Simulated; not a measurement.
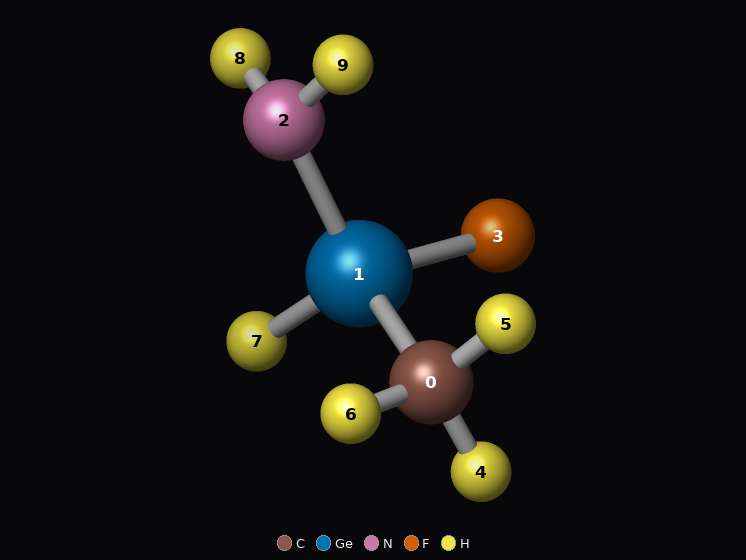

The picture shows the input geometry. Atoms are numbered from 0, in the order of the input.

The calculation was set up as follows.

```yaml
crystal:
  periodic: [false, false, false]
  atoms:
    - {symbol: C, position_ang: [-0.858050, 1.183454, -0.175356]}
    - {symbol: Ge, position_ang: [0.061948, -0.490192, -0.462797]}
    - {symbol: N, position_ang: [1.406950, -0.687312, 0.742834]}
    - {symbol: F, position_ang: [-1.156737, -1.736815, -0.243512]}
    - {symbol: H, position_ang: [-1.695913, 1.271830, -0.867003]}
    - {symbol: H, position_ang: [-1.243542, 1.220578, 0.844624]}
    - {symbol: H, position_ang: [-0.176585, 2.021076, -0.327890]}
    - {symbol: H, position_ang: [0.628621, -0.744281, -1.865913]}
    - {symbol: H, position_ang: [1.965822, -1.522462, 0.645919]}
    - {symbol: H, position_ang: [1.150783, -0.566976, 1.712195]}
basis:
  gaussian: {orbitals: def2-SVP}
hamiltonian: {xc: {name: r2SCAN}, dispersion: d4}
md: {timestep: 1 fs, n_steps: 20, ensemble: nvt_langevin, temperature: 1500, initial_velocities: maxwell_boltzmann, friction: 0.01, seed: 809}
```

It was started with:

```sh
dft run in.yaml --threads 4 --pin off --events-out ev --progress --plain --max-ram 10444MiB
```

What the program printed (its end):

```
mean field -61846.62126146 eV, -2272.8214102133 hartree, gradient 1.0e-5 eV, S^2 0.000000; 1 other end points of the search recorded, 0 dependent functions left out
the calculation of the forces begins
reference -61846.62127096 eV, -2272.8214105622 hartree; 30, 30 occupied and 74, 74 virtual orbitals, 1177 factors
md step    20: t =    20.00 fs  T =  1082.1 K  F+E_penalty+E_count = -61846.66165093 eV  E_kin = 1.398734 eV  (29 SCF iters, 3 dispersion substeps)
Total energy: -61846.66166042 eV, -2272.8228948477 hartree
Atom 0 at    -0.896968     1.221276     0.101301 Å, force    -0.205914    -0.675204    -2.114345 eV/Å
Atom 1 at    -0.037619    -0.484129    -0.487592 Å, force     0.909619    -0.303521     2.138922 eV/Å
Atom 2 at     1.504491    -0.767388     0.593889 Å, force    -3.667400     6.320239     2.146534 eV/Å
Atom 3 at    -0.936488    -1.978626    -0.213382 Å, force    -0.379142     0.396162    -0.187545 eV/Å
Atom 4 at    -1.511977     1.651159    -0.755948 Å, force     1.111908    -0.114088     0.722341 eV/Å
Atom 5 at    -1.593836     1.193924     0.903628 Å, force    -0.811540    -0.684894     1.185139 eV/Å
Atom 6 at    -0.070470     1.833118     0.451218 Å, force     0.361615     0.588471    -0.333288 eV/Å
Atom 7 at     0.523557    -0.577886    -1.843575 Å, force    -0.014649     0.096432    -1.370177 eV/Å
Atom 8 at     1.691389    -1.672639     0.750558 Å, force     0.945110    -4.904316     0.389048 eV/Å
Atom 9 at     1.032552    -0.479934     1.587946 Å, force     1.750393    -0.719281    -2.576631 eV/Å
Dipole moment:    -0.140116     0.380328     0.089236 e Å
```

The calculation finished and met its thresholds.

Cost: the calculation behind this (10 atoms in its input) took 43 s of wall time on 4 threads of Arm Neoverse V1. The host was shared, so the time is rough. The program was a development build.
